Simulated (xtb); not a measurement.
## Geometry relaxation of C₃ClGeN₃O₃ (part 3 of 4)

C₃ClGeN₃O₃ (GeCl(NCO)3); GFN2-xTB (xtb 6.7.1). 

Geometry of the input (Å):
```
Ge -0.0438  0.0433  0.4986
Cl -0.0345  0.0472  2.6531
N  1.5779  0.0244  -0.2543
C  2.8376  -0.1127  -0.3832
O  3.9318  -0.1359  -0.5738
N  -0.8257  1.4396  -0.1714
C  -1.4057  2.4547  -0.3985
O  -1.9762  3.4755  -0.5569
N  -0.8131  -1.4706  -0.1969
C  -1.4499  -2.4748  -0.3479
O  -1.9201  -3.4213  -0.5736
```

What the program printed, continued
```
          ...................................................
          :                      SETUP                      :
          :.................................................:
          :  # basis functions                  56          :
          :  # atomic orbitals                  54          :
          :  # shells                           24          :
          :  # electrons                        56          :
          :  max. iterations                   250          :
          :  Hamiltonian                  GFN2-xTB          :
          :  restarted?                      false          :
          :  GBSA solvation                  false          :
          :  PC potential                    false          :
          :  electronic temp.          300.0000000     K    :
          :  accuracy                    1.0000000          :
          :  -> integral cutoff          0.2500000E+02      :
          :  -> integral neglect         0.1000000E-07      :
          :  -> SCF convergence          0.1000000E-05 Eh   :
          :  -> wf. convergence          0.1000000E-03 e    :
          :  Broyden damping             0.4000000          :
          :  net charge                          0          :
          :  unpaired electrons                  0          :
          ...................................................

 iter      E             dE          RMSdq      gap      omega  full diag
   1    -34.4434347 -0.344434E+02  0.951E-05    5.81       0.0  T
   2    -34.4434347 -0.974865E-11  0.755E-05    5.81     399.2  T
   3    -34.4434347  0.282085E-11  0.677E-05    5.81     445.4  T

   *** convergence criteria satisfied after 3 iterations ***

         #    Occupation            Energy/Eh            Energy/eV
      -------------------------------------------------------------
         1        2.0000           -1.0895797             -29.6490
       ...           ...                  ...                  ...
        22        2.0000           -0.4872135             -13.2578
        23        2.0000           -0.4815517             -13.1037
        24        2.0000           -0.4801274             -13.0649
        25        2.0000           -0.4730167             -12.8714
        26        2.0000           -0.4705366             -12.8040
        27        2.0000           -0.4702502             -12.7962
        28        2.0000           -0.4689134             -12.7598 (HOMO)
        29                         -0.2553724              -6.9490 (LUMO)
        30                         -0.2341569              -6.3717
        31                         -0.2323774              -6.3233
        32                         -0.2124494              -5.7810
        33                         -0.2119288              -5.7669
       ...                                ...                  ...
        54                          1.3527220              36.8094
      -------------------------------------------------------------
                  HL-Gap            0.2135410 Eh            5.8107 eV
             Fermi-level           -0.3621429 Eh           -9.8544 eV

 SCC (total)                   0 d,  0 h,  0 min,  0.008 sec
 SCC setup                      ...        0 min,  0.000 sec (  0.801%)
 Dispersion                     ...        0 min,  0.000 sec (  0.435%)
 classical contributions        ...        0 min,  0.000 sec (  0.133%)
 integral evaluation            ...        0 min,  0.002 sec ( 22.893%)
 iterations                     ...        0 min,  0.002 sec ( 25.377%)
 molecular gradient             ...        0 min,  0.004 sec ( 48.669%)
 printout                       ...        0 min,  0.000 sec (  1.564%)

         :::::::::::::::::::::::::::::::::::::::::::::::::::::
         ::                     SUMMARY                     ::
         :::::::::::::::::::::::::::::::::::::::::::::::::::::
         :: total energy             -34.017573308873 Eh    ::
         :: gradient norm              0.001381757255 Eh/a0 ::
         :: HOMO-LUMO gap              5.810745556629 eV    ::
         ::.................................................::
         :: SCC energy               -34.443389737875 Eh    ::
         :: -> isotropic ES            0.056562678479 Eh    ::
         :: -> anisotropic ES          0.009985224801 Eh    ::
         :: -> anisotropic XC          0.010345974329 Eh    ::
         :: -> dispersion             -0.011016527566 Eh    ::
         :: repulsion energy           0.425816429001 Eh    ::
         :: add. restraining           0.000000000000 Eh    ::
         :: total charge              -0.000000000000 e     ::
         :::::::::::::::::::::::::::::::::::::::::::::::::::::

           -------------------------------------------------
          |                Property Printout                |
           -------------------------------------------------

    * Orbital Energies and Occupations

         #    Occupation            Energy/Eh            Energy/eV
      -------------------------------------------------------------
         1        2.0000           -1.0895797             -29.6490
       ...           ...                  ...                  ...
        16        2.0000           -0.6107589             -16.6196
        17        2.0000           -0.6025094             -16.3951
        18        2.0000           -0.5531840             -15.0529
        19        2.0000           -0.5524565             -15.0331
        20        2.0000           -0.5306712             -14.4403
        21        2.0000           -0.4880434             -13.2803
        22        2.0000           -0.4872135             -13.2578
        23        2.0000           -0.4815517             -13.1037
        24        2.0000           -0.4801274             -13.0649
        25        2.0000           -0.4730167             -12.8714
        26        2.0000           -0.4705366             -12.8040
        27        2.0000           -0.4702502             -12.7962
        28        2.0000           -0.4689134             -12.7598 (HOMO)
        29                         -0.2553724              -6.9490 (LUMO)
        30                         -0.2341569              -6.3717
        31                         -0.2323774              -6.3233
        32                         -0.2124494              -5.7810
        33                         -0.2119288              -5.7669
        34                         -0.2012074              -5.4751
        35                         -0.1905766              -5.1859
        36                         -0.0652422              -1.7753
        37                         -0.0629734              -1.7136
        38                         -0.0496239              -1.3503
        39                         -0.0239471              -0.6516
       ...                                ...                  ...
        54                          1.3527220              36.8094
      -------------------------------------------------------------
                  HL-Gap            0.2135410 Eh            5.8107 eV
             Fermi-level           -0.3621429 Eh           -9.8544 eV

     #   Z          covCN         q      C6AA      α(0)
     1  32 Ge       3.367     0.360   173.771    24.146
     2  17 Cl       0.818    -0.048   100.571    15.341
     3   7 N        1.745    -0.208    26.304     7.591
     4   6 C        1.782     0.337    23.728     7.874
     5   8 O        0.856    -0.232    18.603     5.783
     6   7 N        1.745    -0.206    26.255     7.584
     7   6 C        1.780     0.337    23.728     7.874
     8   8 O        0.856    -0.233    18.614     5.784
     9   7 N        1.745    -0.210    26.343     7.596
    10   6 C        1.782     0.337    23.730     7.874
    11   8 O        0.856    -0.233    18.614     5.784

 Mol. C6AA /au·bohr⁶  :       4327.003532
 Mol. C8AA /au·bohr⁸  :     158236.858564
 Mol. α(0) /au        :        103.231572

Wiberg/Mayer (AO) data.
largest (>0.10) Wiberg bond orders for each atom

 ---------------------------------------------------------------------------
     #   Z sym  total        # sym  WBO       # sym  WBO       # sym  WBO
 ---------------------------------------------------------------------------
     1  32 Ge   4.309 --     2 Cl   1.183     6 N    0.970     3 N    0.966
                             9 N    0.963
     2  17 Cl   1.473 --     1 Ge   1.183
     3   7 N    3.477 --     4 C    1.948     1 Ge   0.966     5 O    0.359
     4   6 C    3.946 --     3 N    1.948     5 O    1.944
     5   8 O    2.372 --     4 C    1.944     3 N    0.359
     6   7 N    3.486 --     7 C    1.952     1 Ge   0.970     8 O    0.360
     7   6 C    3.947 --     6 N    1.952     8 O    1.942
     8   8 O    2.370 --     7 C    1.942     6 N    0.360
     9   7 N    3.477 --    10 C    1.949     1 Ge   0.963    11 O    0.359
    10   6 C    3.946 --     9 N    1.949    11 O    1.943
    11   8 O    2.371 --    10 C    1.943     9 N    0.359
 ---------------------------------------------------------------------------

Topologies differ in total number of bonds
Writing topology from bond orders to xtbtopo.mol

molecular dipole:
                 x           y           z       tot (Debye)
 q only:        0.010       0.023       0.404
   full:        0.011      -0.006       0.641       1.631
molecular quadrupole (traceless):
                xx          xy          yy          xz          yz          zz
 q only:       -3.485       0.300      -3.350      -0.106       0.125       6.835
  q+dip:       -4.003       0.300      -3.888      -0.100       0.111       7.891
   full:       -4.587       0.425      -4.445      -0.145       0.196       9.032

           -------------------------------------------------
          |                Geometry Summary                 |
           -------------------------------------------------

      molecular mass/u    :      234.1310198
   center of mass at/Å    :       -0.0055522      -0.0085423       0.3356552
  moments of inertia/u·Å² :        0.8077340E+03   0.8336688E+03   0.1147715E+04
rotational constants/cm⁻¹ :        0.2087028E-01   0.2022102E-01   0.1468799E-01

 * 10 selected distances

     #   Z          #   Z                                           value/Å
     1  32 Ge       2  17 Cl                                      2.0700162 (max)
     1  32 Ge       3   7 N                                       1.7799509
     3   7 N        4   6 C                                       1.1934090
     4   6 C        5   8 O                                       1.1498110 (min)
     1  32 Ge       6   7 N                                       1.7761692
     6   7 N        7   6 C                                       1.1922994
     7   6 C        8   8 O                                       1.1499965
     1  32 Ge       9   7 N                                       1.7815426
     9   7 N       10   6 C                                       1.1931568
    10   6 C       11   8 O                                       1.1502139

 * 4 distinct bonds (by element types)

   Z      Z             #   av. dist./Å        max./Å        min./Å
   6 C    7 N           3     1.1929551     1.1934090     1.1922994
   6 C    8 O           3     1.1500071     1.1502139     1.1498110
   7 N   32 Ge          3     1.7792209     1.7815426     1.7761692
  17 Cl  32 Ge          1     2.0700162     2.0700162     2.0700162

optimized geometry written to: xtbopt.xyz

           -------------------------------------------------
          | TOTAL ENERGY              -34.017573308873 Eh   |
          | GRADIENT NORM               0.001381757255 Eh/α |
          | HOMO-LUMO GAP               5.810745556629 eV   |
           -------------------------------------------------

------------------------------------------------------------------------
------------------------------------------------------------------------
 total:
 *  cpu-time:     0 d,  0 h,  0 min,  0.201 sec
 * ratio c/w:     1.000 speedup
 SCF:
 *  cpu-time:     0 d,  0 h,  0 min,  0.024 sec
 * ratio c/w:     1.000 speedup
 ANC optimizer:
 *  cpu-time:     0 d,  0 h,  0 min,  0.163 sec
 * ratio c/w:     1.000 speedup
```

Standard error
```
normal termination of xtb
```

Trajectory as extended XYZ (Å, eV, eV/Å), 14 frames, from step=0 to step=13
```
11
Properties=species:S:1:pos:R:3 step=0 energy=-924.82431
Ge   -0.0438    0.0433    0.4986
Cl   -0.0345    0.0472    2.6531
N     1.5779    0.0244   -0.2543
C     2.8376   -0.1127   -0.3832
O     3.9318   -0.1359   -0.5738
N    -0.8257    1.4396   -0.1714
C    -1.4057    2.4547   -0.3985
O    -1.9762    3.4755   -0.5569
N    -0.8131   -1.4706   -0.1969
C    -1.4499   -2.4748   -0.3479
O    -1.9201   -3.4213   -0.5736
11
Properties=species:S:1:pos:R:3 step=1 energy=-925.60874
Ge   -0.0174    0.0300    0.4990
Cl   -0.0339    0.0480    2.5983
N     1.6020    0.0247   -0.2500
C     2.7938   -0.0870   -0.3516
O     3.9202   -0.1496   -0.5859
N    -0.8238    1.4437   -0.1654
C    -1.4164    2.4548   -0.3881
O    -1.9612    3.4562   -0.5569
N    -0.8094   -1.4421   -0.1929
C    -1.4242   -2.4568   -0.3217
O    -1.9512   -3.4524   -0.5896
11
Properties=species:S:1:pos:R:3 step=2 energy=-925.49507
Ge   -0.0123    0.0175    0.5051
Cl   -0.0138    0.0369    2.5655
N     1.6055    0.0685   -0.2471
C     2.7655   -0.1394   -0.4112
O     3.9190   -0.1343   -0.5056
N    -0.8519    1.4235   -0.1628
C    -1.3763    2.4730   -0.3895
O    -1.9878    3.4318   -0.5523
N    -0.7757   -1.4433   -0.2033
C    -1.4607   -2.4030   -0.3924
O    -1.9329   -3.4619   -0.5112
11
Properties=species:S:1:pos:R:3 step=3 energy=-925.63657
Ge   -0.0138    0.0123    0.4945
Cl   -0.0005    0.0270    2.5384
N     1.6134    0.0573   -0.2347
C     2.7811   -0.0999   -0.3607
O     3.9128   -0.1627   -0.5449
N    -0.8439    1.4353   -0.1611
C    -1.4225    2.4547   -0.3799
O    -1.9673    3.4460   -0.5680
N    -0.8036   -1.4304   -0.1978
C    -1.4241   -2.4392   -0.3281
O    -1.9530   -3.4308   -0.5624
11
Properties=species:S:1:pos:R:3 step=4 energy=-925.58700
Ge   -0.0211    0.0121    0.4872
Cl    0.0052    0.0163    2.5739
N     1.6145    0.0519   -0.2227
C     2.8081   -0.0454   -0.3060
O     3.9174   -0.1979   -0.6167
N    -0.8531    1.4319   -0.1686
C    -1.3987    2.4701   -0.3871
O    -1.9895    3.4424   -0.5679
N    -0.8008   -1.4367   -0.2074
C    -1.4430   -2.4324   -0.3510
O    -1.9606   -3.4428   -0.5383
11
Properties=species:S:1:pos:R:3 step=5 energy=-925.63034
Ge   -0.0145    0.0183    0.4847
Cl    0.0036    0.0073    2.5912
N     1.6154    0.0664   -0.2366
C     2.8030   -0.0971   -0.3661
O     3.9351   -0.1749   -0.5501
N    -0.8521    1.4388   -0.1647
C    -1.4460    2.4497   -0.3804
O    -1.9663    3.4593   -0.5884
N    -0.8060   -1.4262   -0.2048
C    -1.4211   -2.4446   -0.3235
O    -1.9727   -3.4277   -0.5659
11
Properties=species:S:1:pos:R:3 step=6 energy=-925.61368
Ge   -0.0096    0.0063    0.4940
Cl    0.0096    0.0064    2.5288
N     1.6194    0.0648   -0.2280
C     2.7810   -0.0966   -0.3677
O     3.9137   -0.1563   -0.5328
N    -0.8582    1.4263   -0.1620
C    -1.3881    2.4732   -0.3818
O    -2.0003    3.4240   -0.5736
N    -0.8057   -1.4229   -0.1979
C    -1.4135   -2.4415   -0.3170
O    -1.9698   -3.4144   -0.5667
11
Properties=species:S:1:pos:R:3 step=7 energy=-925.59521
Ge   -0.0036    0.0037    0.4943
Cl    0.0166    0.0048    2.5324
N     1.6276    0.0552   -0.2206
C     2.7957   -0.0758   -0.3412
O     3.9191   -0.1729   -0.5591
N    -0.8393    1.4360   -0.1522
C    -1.4752    2.4231   -0.3664
O    -1.9500    3.4434   -0.6025
N    -0.7983   -1.4199   -0.2113
C    -1.4514   -2.4038   -0.3689
O    -1.9627   -3.4244   -0.5092
11
Properties=species:S:1:pos:R:3 step=8 energy=-925.60446
Ge   -0.0149    0.0196    0.4777
Cl    0.0140   -0.0058    2.6115
N     1.6163    0.0602   -0.2352
C     2.8198   -0.0735   -0.3495
O     3.9477   -0.1802   -0.5654
N    -0.8545    1.4399   -0.1675
C    -1.4385    2.4550   -0.3804
O    -1.9897    3.4459   -0.5965
N    -0.8105   -1.4235   -0.2126
C    -1.4244   -2.4439   -0.3293
O    -1.9868   -3.4243   -0.5575
11
Properties=species:S:1:pos:R:3 step=9 energy=-925.65935
Ge   -0.0071    0.0104    0.4902
Cl    0.0139   -0.0043    2.5614
N     1.6236    0.0666   -0.2251
C     2.7991   -0.0839   -0.3597
O     3.9292   -0.1718   -0.5499
N    -0.8550    1.4313   -0.1600
C    -1.4230    2.4564   -0.3767
O    -1.9933    3.4291   -0.5943
N    -0.8060   -1.4187   -0.2072
C    -1.4223   -2.4328   -0.3319
O    -1.9805   -3.4127   -0.5515
11
Properties=species:S:1:pos:R:3 step=10 energy=-925.66222
Ge   -0.0055    0.0104    0.4924
Cl    0.0166   -0.0096    2.5611
N     1.6252    0.0636   -0.2222
C     2.8026   -0.0779   -0.3551
O     3.9310   -0.1725   -0.5552
N    -0.8523    1.4319   -0.1573
C    -1.4341    2.4496   -0.3743
O    -1.9895    3.4303   -0.6031
N    -0.8041   -1.4178   -0.2081
C    -1.4264   -2.4276   -0.3383
O    -1.9851   -3.4110   -0.5445
11
Properties=species:S:1:pos:R:3 step=11 energy=-925.66325
Ge   -0.0042    0.0103    0.4935
Cl    0.0182   -0.0129    2.5627
N     1.6267    0.0624   -0.2202
C     2.8046   -0.0750   -0.3552
O     3.9329   -0.1702   -0.5560
N    -0.8511    1.4313   -0.1561
C    -1.4349    2.4480   -0.3731
O    -1.9922    3.4268   -0.6077
N    -0.8042   -1.4167   -0.2090
C    -1.4264   -2.4265   -0.3399
O    -1.9908   -3.4080   -0.5436
11
Properties=species:S:1:pos:R:3 step=12 energy=-925.66510
Ge   -0.0002    0.0090    0.4965
Cl    0.0217   -0.0216    2.5660
N     1.6315    0.0559   -0.2133
C     2.8103   -0.0661   -0.3574
O     3.9389   -0.1587   -0.5569
N    -0.8454    1.4299   -0.1532
C    -1.4357    2.4431   -0.3691
O    -2.0020    3.4123   -0.6205
N    -0.8078   -1.4121   -0.2120
C    -1.4263   -2.4237   -0.3455
O    -2.0065   -3.3986   -0.5392
11
Properties=species:S:1:pos:R:3 step=13 energy=-925.66533
Ge    0.0000    0.0086    0.4964
Cl    0.0207   -0.0225    2.5661
N     1.6322    0.0520   -0.2122
C     2.8109   -0.0648   -0.3582
O     3.9399   -0.1534   -0.5569
N    -0.8423    1.4307   -0.1538
C    -1.4351    2.4426   -0.3687
O    -2.0043    3.4096   -0.6209
N    -0.8107   -1.4108   -0.2122
C    -1.4260   -2.4243   -0.3460
O    -2.0067   -3.3984   -0.5382
```

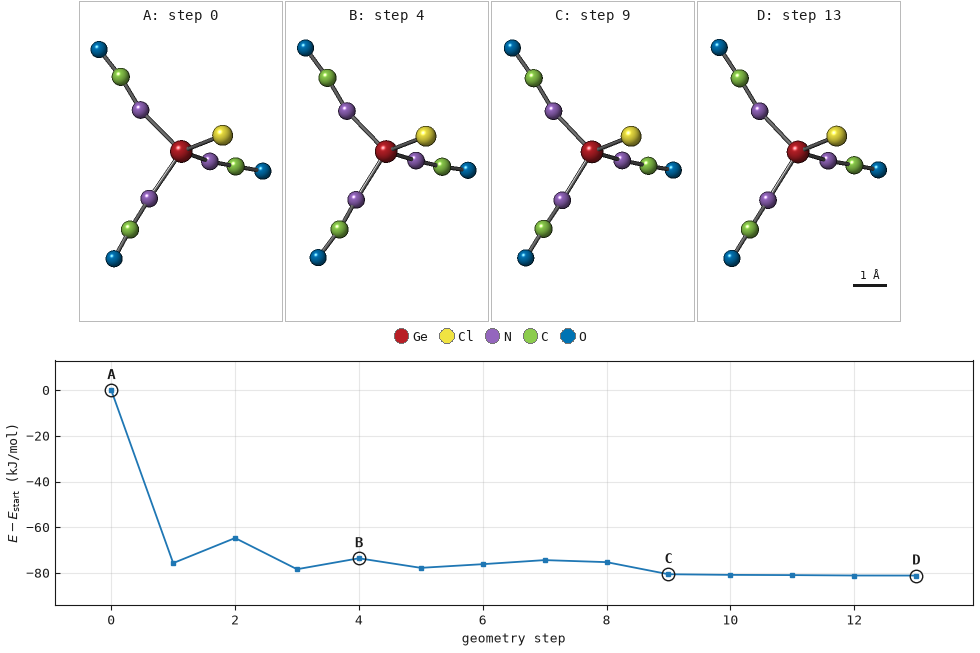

**Figure 1.** Frames of the relaxation (ball-and-stick view, seen at a tilt) above the curves, on which the letters mark them (steps are counted from 0).
